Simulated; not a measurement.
## Molecular dynamics of SiH5OF (part 1 of 3)

- system: SiH5OF
- method: RKS PBE0-D4/cc-pVDZ

It belongs to a series of runs on one base structure; here: dynamics from the highest image of the converged band. Figures and captions count atoms from 1; the log counts them from 0 in places.

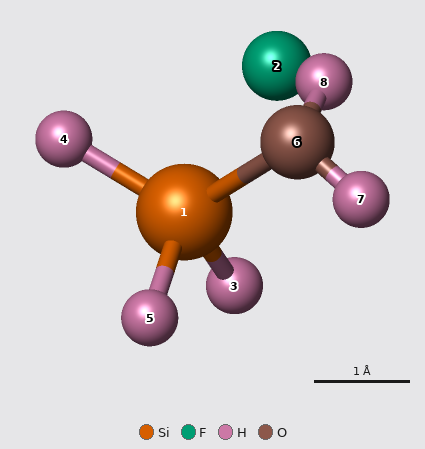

Figure 1. The starting structure (ball-and-stick view, seen at a tilt; atoms are numbered from 1 in the order of the input). Bond lengths as drawn: H–O 0.97 to 1.11 Å, H–Si 1.49 to 1.52 Å and O–Si 1.89 Å.

### Key numbers

```csv
quantity,value
outcome,finished
mean temperature over the second half,825 K
trajectory,"200 steps, 100 fs"
ensemble,nve
temperature in the input,100.0 K
time step,0.5 fs
potential energy (last step),−12715.4862 eV
mean-field energy (last step),−12715.4122 eV
largest force (length of the vector) (last step),1.366 eV/Å
hardware,"1 thread of Arm Neoverse V2, 24 GiB of memory available, shared host"
wall time,6.6 min
peak memory,0.13 GiB
```

### Notes

So short a trajectory is not equilibrated.

### The input
```yaml
crystal:
  periodic: [false, false, false]
  atoms:
    - { symbol: Si, position_ang: [-0.226327, 0.058494, -0.158888] }
    - { symbol: F, position_ang: [-0.179763, 0.711744, 1.695218] }
    - { symbol: H, position_ang: [1.019148, -0.69791, 0.174557] }
    - { symbol: H, position_ang: [-0.130493, 1.466597, -0.632117] }
    - { symbol: H, position_ang: [-0.724323, -0.693917, -1.38266] }
    - { symbol: O, position_ang: [-1.841364, -0.323858, 0.748287] }
    - { symbol: H, position_ang: [-2.089381, -1.256985, 0.797257] }
    - { symbol: H, position_ang: [-1.278497, 0.106136, 1.601646] }
basis:
  gaussian: { orbitals: cc-pVDZ }
hamiltonian:
  xc: pbe0
  dispersion: d4
md:
  timestep: 0.5
  n_steps: 200
  ensemble: nve
  temperature: 100.0
  initial_velocities: maxwell_boltzmann
  seed: 2190
```

Command:
```bash
dft run input.yaml --threads 1 --pin off --max-ram 2048MiB --backend cpu --events-out ev --progress --plain --runs-dir out
```

### Output
```
Engine: dft, aarch64-unknown-linux-gnu
Functional definition: PBE0
  parameter a = 0.25
  parameter kappa = 0.804
  parameter beta = 0.06672455060314922
  exchange = (1 - a)*pbe_x(kappa = kappa, mu = beta*pi^2/3) + a*exact_x
  correlation = pbe_c(beta = beta)
754 factors; integrals over basis functions are off by at most 3.3e-4 eV
mean field evaluation 1: about -12711.9196 eV, gradient 4.3e1 eV
mean field evaluation 2: about -12709.5101 eV, gradient 5.8e1 eV
mean field evaluation 4: about -12714.8786 eV, gradient 1.7e0 eV
mean field evaluation 8: about -12714.9002 eV, gradient 3.2e-2 eV
mean field -12714.90022675 eV, -467.2639648641 hartree, gradient 3.9e-5 eV, S^2 0.000000; 0 other end points of the search recorded, 0 dependent functions left out
the calculation of the forces begins
reference -12714.90025024 eV, -467.2639657275 hartree; 18, 18 occupied and 53, 53 virtual orbitals, 754 factors
md step     0: t =     0.00 fs  T =   100.0 K  F+E_penalty+E_count = -12714.98392125 eV  E_kin = 0.077556 eV  conserved = -12714.90636525 eV  (23 SCF iters)
these checks for a lower state are left out or cut short: starts, cluster_reference, orbital_swaps, neighbouring_geometries, increment
754 factors; integrals over basis functions are off by at most 3.3e-4 eV
mean field evaluation 16: about -12714.8822 eV, gradient 1.1e-3 eV
mean field -12714.89893290 eV, -467.2639173159 hartree, gradient 9.7e-6 eV, S^2 0.000000; 0 other end points of the search recorded, 0 dependent functions left out
the calculation of the forces begins
reference -12714.89895642 eV, -467.2639181803 hartree; 18, 18 occupied and 53, 53 virtual orbitals, 754 factors
md step     1: t =     0.50 fs  T =    98.4 K  F+E_penalty+E_count = -12714.98261847 eV  E_kin = 0.076278 eV  conserved = -12714.90634096 eV  (29 SCF iters)
[... from here on the SCF iterations and repeated set-up lines of each step are left out, up to the last step ...]
md step     2: t =     1.00 fs  T =    94.1 K  F+E_penalty+E_count = -12714.97922072 eV  E_kin = 0.072945 eV  conserved = -12714.90627548 eV  (28 SCF iters)
md step     3: t =     1.50 fs  T =    88.4 K  F+E_penalty+E_count = -12714.97474440 eV  E_kin = 0.068546 eV  conserved = -12714.90619846 eV  (28 SCF iters)
md step     4: t =     2.00 fs  T =    82.8 K  F+E_penalty+E_count = -12714.97037954 eV  E_kin = 0.064233 eV  conserved = -12714.90614651 eV  (28 SCF iters)
md step     5: t =     2.50 fs  T =    78.4 K  F+E_penalty+E_count = -12714.96693054 eV  E_kin = 0.060789 eV  conserved = -12714.90614142 eV  (23 SCF iters)
md step     6: t =     3.00 fs  T =    75.2 K  F+E_penalty+E_count = -12714.96448634 eV  E_kin = 0.058310 eV  conserved = -12714.90617650 eV  (23 SCF iters)
md step     7: t =     3.50 fs  T =    72.6 K  F+E_penalty+E_count = -12714.96251928 eV  E_kin = 0.056296 eV  conserved = -12714.90622308 eV  (23 SCF iters)
md step     8: t =     4.00 fs  T =    69.7 K  F+E_penalty+E_count = -12714.96031945 eV  E_kin = 0.054070 eV  conserved = -12714.90624987 eV  (24 SCF iters)
md step     9: t =     4.50 fs  T =    66.0 K  F+E_penalty+E_count = -12714.95746809 eV  E_kin = 0.051225 eV  conserved = -12714.90624263 eV  (22 SCF iters)
md step    10: t =     5.00 fs  T =    61.7 K  F+E_penalty+E_count = -12714.95406969 eV  E_kin = 0.047862 eV  conserved = -12714.90620741 eV  (22 SCF iters)
md step    11: t =     5.50 fs  T =    57.4 K  F+E_penalty+E_count = -12714.95066565 eV  E_kin = 0.044502 eV  conserved = -12714.90616404 eV  (22 SCF iters)
md step    12: t =     6.00 fs  T =    53.9 K  F+E_penalty+E_count = -12714.94792940 eV  E_kin = 0.041795 eV  conserved = -12714.90613451 eV  (23 SCF iters)
md step    13: t =     6.50 fs  T =    51.8 K  F+E_penalty+E_count = -12714.94632208 eV  E_kin = 0.040189 eV  conserved = -12714.90613331 eV  (22 SCF iters)
md step    14: t =     7.00 fs  T =    51.2 K  F+E_penalty+E_count = -12714.94586200 eV  E_kin = 0.039700 eV  conserved = -12714.90616239 eV  (23 SCF iters)
md step    15: t =     7.50 fs  T =    51.4 K  F+E_penalty+E_count = -12714.94609349 eV  E_kin = 0.039883 eV  conserved = -12714.90621034 eV  (23 SCF iters)
md step    16: t =     8.00 fs  T =    51.6 K  F+E_penalty+E_count = -12714.94626855 eV  E_kin = 0.040013 eV  conserved = -12714.90625577 eV  (22 SCF iters)
md step    17: t =     8.50 fs  T =    50.8 K  F+E_penalty+E_count = -12714.94568559 eV  E_kin = 0.039411 eV  conserved = -12714.90627488 eV  (22 SCF iters)
md step    18: t =     9.00 fs  T =    48.7 K  F+E_penalty+E_count = -12714.94405994 eV  E_kin = 0.037807 eV  conserved = -12714.90625267 eV  (22 SCF iters)
md step    19: t =     9.50 fs  T =    45.8 K  F+E_penalty+E_count = -12714.94174945 eV  E_kin = 0.035556 eV  conserved = -12714.90619364 eV  (24 SCF iters)
md step    20: t =    10.00 fs  T =    43.3 K  F+E_penalty+E_count = -12714.93967589 eV  E_kin = 0.033552 eV  conserved = -12714.90612394 eV  (23 SCF iters)
md step    21: t =    10.50 fs  T =    42.3 K  F+E_penalty+E_count = -12714.93891578 eV  E_kin = 0.032836 eV  conserved = -12714.90608000 eV  (22 SCF iters)
md step    22: t =    11.00 fs  T =    43.9 K  F+E_penalty+E_count = -12714.94014362 eV  E_kin = 0.034057 eV  conserved = -12714.90608691 eV  (22 SCF iters)
md step    23: t =    11.50 fs  T =    47.8 K  F+E_penalty+E_count = -12714.94325183 eV  E_kin = 0.037110 eV  conserved = -12714.90614195 eV  (22 SCF iters)
md step    24: t =    12.00 fs  T =    53.1 K  F+E_penalty+E_count = -12714.94739165 eV  E_kin = 0.041175 eV  conserved = -12714.90621660 eV  (22 SCF iters)
md step    25: t =    12.50 fs  T =    58.2 K  F+E_penalty+E_count = -12714.95140476 eV  E_kin = 0.045129 eV  conserved = -12714.90627526 eV  (28 SCF iters)
md step    26: t =    13.00 fs  T =    62.0 K  F+E_penalty+E_count = -12714.95436786 eV  E_kin = 0.048072 eV  conserved = -12714.90629601 eV  (28 SCF iters)
md step    27: t =    13.50 fs  T =    64.0 K  F+E_penalty+E_count = -12714.95593919 eV  E_kin = 0.049660 eV  conserved = -12714.90627891 eV  (28 SCF iters)
md step    28: t =    14.00 fs  T =    64.6 K  F+E_penalty+E_count = -12714.95636833 eV  E_kin = 0.050127 eV  conserved = -12714.90624124 eV  (29 SCF iters)
md step    29: t =    14.50 fs  T =    64.5 K  F+E_penalty+E_count = -12714.95623331 eV  E_kin = 0.050027 eV  conserved = -12714.90620637 eV  (24 SCF iters)
md step    30: t =    15.00 fs  T =    64.3 K  F+E_penalty+E_count = -12714.95607727 eV  E_kin = 0.049885 eV  conserved = -12714.90619264 eV  (23 SCF iters)
md step    31: t =    15.50 fs  T =    64.4 K  F+E_penalty+E_count = -12714.95611672 eV  E_kin = 0.049910 eV  conserved = -12714.90620706 eV  (24 SCF iters)
md step    32: t =    16.00 fs  T =    64.3 K  F+E_penalty+E_count = -12714.95613092 eV  E_kin = 0.049888 eV  conserved = -12714.90624276 eV  (29 SCF iters)
md step    33: t =    16.50 fs  T =    63.6 K  F+E_penalty+E_count = -12714.95557148 eV  E_kin = 0.049290 eV  conserved = -12714.90628119 eV  (28 SCF iters)
md step    34: t =    17.00 fs  T =    61.3 K  F+E_penalty+E_count = -12714.95385637 eV  E_kin = 0.047558 eV  conserved = -12714.90629876 eV  (28 SCF iters)
md step    35: t =    17.50 fs  T =    57.3 K  F+E_penalty+E_count = -12714.95073707 eV  E_kin = 0.044459 eV  conserved = -12714.90627821 eV  (28 SCF iters)
md step    36: t =    18.00 fs  T =    52.0 K  F+E_penalty+E_count = -12714.94656069 eV  E_kin = 0.040341 eV  conserved = -12714.90621984 eV  (29 SCF iters)
md step    37: t =    18.50 fs  T =    46.6 K  F+E_penalty+E_count = -12714.94224960 eV  E_kin = 0.036102 eV  conserved = -12714.90614727 eV  (28 SCF iters)
md step    38: t =    19.00 fs  T =    42.3 K  F+E_penalty+E_count = -12714.93893160 eV  E_kin = 0.032834 eV  conserved = -12714.90609719 eV  (24 SCF iters)
md step    39: t =    19.50 fs  T =    40.3 K  F+E_penalty+E_count = -12714.93737812 eV  E_kin = 0.031281 eV  conserved = -12714.90609745 eV  (23 SCF iters)
md step    40: t =    20.00 fs  T =    40.5 K  F+E_penalty+E_count = -12714.93758168 eV  E_kin = 0.031433 eV  conserved = -12714.90614829 eV  (28 SCF iters)
md step    41: t =    20.50 fs  T =    42.0 K  F+E_penalty+E_count = -12714.93875696 eV  E_kin = 0.032536 eV  conserved = -12714.90622075 eV  (28 SCF iters)
md step    42: t =    21.00 fs  T =    43.2 K  F+E_penalty+E_count = -12714.93977800 eV  E_kin = 0.033502 eV  conserved = -12714.90627616 eV  (28 SCF iters)
md step    43: t =    21.50 fs  T =    43.2 K  F+E_penalty+E_count = -12714.93977044 eV  E_kin = 0.033482 eV  conserved = -12714.90628887 eV  (28 SCF iters)
md step    44: t =    22.00 fs  T =    41.6 K  F+E_penalty+E_count = -12714.93851302 eV  E_kin = 0.032256 eV  conserved = -12714.90625713 eV  (28 SCF iters)
md step    45: t =    22.50 fs  T =    39.0 K  F+E_penalty+E_count = -12714.93647208 eV  E_kin = 0.030272 eV  conserved = -12714.90620054 eV  (28 SCF iters)
md step    46: t =    23.00 fs  T =    36.6 K  F+E_penalty+E_count = -12714.93451422 eV  E_kin = 0.028369 eV  conserved = -12714.90614565 eV  (23 SCF iters)
md step    47: t =    23.50 fs  T =    35.3 K  F+E_penalty+E_count = -12714.93348931 eV  E_kin = 0.027374 eV  conserved = -12714.90611514 eV  (23 SCF iters)
md step    48: t =    24.00 fs  T =    35.8 K  F+E_penalty+E_count = -12714.93387151 eV  E_kin = 0.027752 eV  conserved = -12714.90611957 eV  (22 SCF iters)
md step    49: t =    24.50 fs  T =    38.0 K  F+E_penalty+E_count = -12714.93559097 eV  E_kin = 0.029437 eV  conserved = -12714.90615439 eV  (22 SCF iters)
md step    50: t =    25.00 fs  T =    41.1 K  F+E_penalty+E_count = -12714.93810546 eV  E_kin = 0.031904 eV  conserved = -12714.90620171 eV  (22 SCF iters)
md step    51: t =    25.50 fs  T =    44.4 K  F+E_penalty+E_count = -12714.94068356 eV  E_kin = 0.034447 eV  conserved = -12714.90623675 eV  (22 SCF iters)
md step    52: t =    26.00 fs  T =    47.1 K  F+E_penalty+E_count = -12714.94279107 eV  E_kin = 0.036552 eV  conserved = -12714.90623891 eV  (22 SCF iters)
md step    53: t =    26.50 fs  T =    49.3 K  F+E_penalty+E_count = -12714.94440498 eV  E_kin = 0.038201 eV  conserved = -12714.90620412 eV  (22 SCF iters)
md step    54: t =    27.00 fs  T =    51.5 K  F+E_penalty+E_count = -12714.94606760 eV  E_kin = 0.039917 eV  conserved = -12714.90615099 eV  (22 SCF iters)
md step    55: t =    27.50 fs  T =    54.8 K  F+E_penalty+E_count = -12714.94859558 eV  E_kin = 0.042483 eV  conserved = -12714.90611273 eV  (22 SCF iters)
md step    56: t =    28.00 fs  T =    59.9 K  F+E_penalty+E_count = -12714.95256943 eV  E_kin = 0.046452 eV  conserved = -12714.90611758 eV  (22 SCF iters)
md step    57: t =    28.50 fs  T =    66.7 K  F+E_penalty+E_count = -12714.95790956 eV  E_kin = 0.051741 eV  conserved = -12714.90616848 eV  (22 SCF iters)
md step    58: t =    29.00 fs  T =    74.3 K  F+E_penalty+E_count = -12714.96383393 eV  E_kin = 0.057594 eV  conserved = -12714.90624014 eV  (22 SCF iters)
md step    59: t =    29.50 fs  T =    81.2 K  F+E_penalty+E_count = -12714.96924115 eV  E_kin = 0.062945 eV  conserved = -12714.90629577 eV  (24 SCF iters)
md step    60: t =    30.00 fs  T =    86.3 K  F+E_penalty+E_count = -12714.97327356 eV  E_kin = 0.066965 eV  conserved = -12714.90630874 eV  (22 SCF iters)
md step    61: t =    30.50 fs  T =    89.5 K  F+E_penalty+E_count = -12714.97572575 eV  E_kin = 0.069449 eV  conserved = -12714.90627629 eV  (22 SCF iters)
md step    62: t =    31.00 fs  T =    91.4 K  F+E_penalty+E_count = -12714.97709826 eV  E_kin = 0.070882 eV  conserved = -12714.90621631 eV  (22 SCF iters)
md step    63: t =    31.50 fs  T =    93.1 K  F+E_penalty+E_count = -12714.97832664 eV  E_kin = 0.072171 eV  conserved = -12714.90615613 eV  (22 SCF iters)
md step    64: t =    32.00 fs  T =    95.7 K  F+E_penalty+E_count = -12714.98035633 eV  E_kin = 0.074236 eV  conserved = -12714.90612028 eV  (22 SCF iters)
md step    65: t =    32.50 fs  T =   100.1 K  F+E_penalty+E_count = -12714.98375689 eV  E_kin = 0.077635 eV  conserved = -12714.90612149 eV  (22 SCF iters)
md step    66: t =    33.00 fs  T =   106.2 K  F+E_penalty+E_count = -12714.98851770 eV  E_kin = 0.082360 eV  conserved = -12714.90615777 eV  (25 SCF iters)
md step    67: t =    33.50 fs  T =   113.3 K  F+E_penalty+E_count = -12714.99408481 eV  E_kin = 0.087873 eV  conserved = -12714.90621175 eV  (25 SCF iters)
md step    68: t =    34.00 fs  T =   120.4 K  F+E_penalty+E_count = -12714.99963065 eV  E_kin = 0.093373 eV  conserved = -12714.90625795 eV  (25 SCF iters)
md step    69: t =    34.50 fs  T =   126.6 K  F+E_penalty+E_count = -12715.00445687 eV  E_kin = 0.098185 eV  conserved = -12714.90627203 eV  (26 SCF iters)
md step    70: t =    35.00 fs  T =   131.7 K  F+E_penalty+E_count = -12715.00836773 eV  E_kin = 0.102123 eV  conserved = -12714.90624438 eV  (25 SCF iters)
md step    71: t =    35.50 fs  T =   136.2 K  F+E_penalty+E_count = -12715.01181424 eV  E_kin = 0.105627 eV  conserved = -12714.90618743 eV  (25 SCF iters)
md step    72: t =    36.00 fs  T =   141.3 K  F+E_penalty+E_count = -12715.01569290 eV  E_kin = 0.109561 eV  conserved = -12714.90613227 eV  (25 SCF iters)
md step    73: t =    36.50 fs  T =   148.0 K  F+E_penalty+E_count = -12715.02086874 eV  E_kin = 0.114759 eV  conserved = -12714.90611019 eV  (25 SCF iters)
md step    74: t =    37.00 fs  T =   156.7 K  F+E_penalty+E_count = -12715.02769949 eV  E_kin = 0.121568 eV  conserved = -12714.90613196 eV  (25 SCF iters)
md step    75: t =    37.50 fs  T =   167.2 K  F+E_penalty+E_count = -12715.03587160 eV  E_kin = 0.129691 eV  conserved = -12714.90618044 eV  (25 SCF iters)
md step    76: t =    38.00 fs  T =   178.5 K  F+E_penalty+E_count = -12715.04465643 eV  E_kin = 0.138433 eV  conserved = -12714.90622315 eV  (25 SCF iters)
md step    77: t =    38.50 fs  T =   189.8 K  F+E_penalty+E_count = -12715.05340217 eV  E_kin = 0.147168 eV  conserved = -12714.90623391 eV  (24 SCF iters)
md step    78: t =    39.00 fs  T =   200.8 K  F+E_penalty+E_count = -12715.06193855 eV  E_kin = 0.155732 eV  conserved = -12714.90620703 eV  (25 SCF iters)
md step    79: t =    39.50 fs  T =   212.1 K  F+E_penalty+E_count = -12715.07067258 eV  E_kin = 0.164515 eV  conserved = -12714.90615741 eV  (24 SCF iters)
md step    80: t =    40.00 fs  T =   224.7 K  F+E_penalty+E_count = -12715.08036749 eV  E_kin = 0.174258 eV  conserved = -12714.90610992 eV  (23 SCF iters)
md step    81: t =    40.50 fs  T =   239.4 K  F+E_penalty+E_count = -12715.09175880 eV  E_kin = 0.185672 eV  conserved = -12714.90608723 eV  (22 SCF iters)
md step    82: t =    41.00 fs  T =   256.7 K  F+E_penalty+E_count = -12715.10519817 eV  E_kin = 0.199097 eV  conserved = -12714.90610117 eV  (22 SCF iters)
md step    83: t =    41.50 fs  T =   276.3 K  F+E_penalty+E_count = -12715.12046637 eV  E_kin = 0.214318 eV  conserved = -12714.90614870 eV  (23 SCF iters)
md step    84: t =    42.00 fs  T =   297.3 K  F+E_penalty+E_count = -12715.13681985 eV  E_kin = 0.230607 eV  conserved = -12714.90621313 eV  (23 SCF iters)
md step    85: t =    42.50 fs  T =   318.5 K  F+E_penalty+E_count = -12715.15325642 eV  E_kin = 0.246987 eV  conserved = -12714.90626918 eV  (22 SCF iters)
md step    86: t =    43.00 fs  T =   338.6 K  F+E_penalty+E_count = -12715.16891425 eV  E_kin = 0.262622 eV  conserved = -12714.90629230 eV  (25 SCF iters)
md step    87: t =    43.50 fs  T =   357.4 K  F+E_penalty+E_count = -12715.18344999 eV  E_kin = 0.277179 eV  conserved = -12714.90627114 eV  (25 SCF iters)
md step    88: t =    44.00 fs  T =   375.2 K  F+E_penalty+E_count = -12715.19720640 eV  E_kin = 0.290990 eV  conserved = -12714.90621650 eV  (25 SCF iters)
md step    89: t =    44.50 fs  T =   393.1 K  F+E_penalty+E_count = -12715.21103635 eV  E_kin = 0.304877 eV  conserved = -12714.90615955 eV  (25 SCF iters)
md step    90: t =    45.00 fs  T =   412.2 K  F+E_penalty+E_count = -12715.22582138 eV  E_kin = 0.319686 eV  conserved = -12714.90613570 eV  (23 SCF iters)
md step    91: t =    45.50 fs  T =   432.9 K  F+E_penalty+E_count = -12715.24193502 eV  E_kin = 0.335773 eV  conserved = -12714.90616210 eV  (25 SCF iters)
```
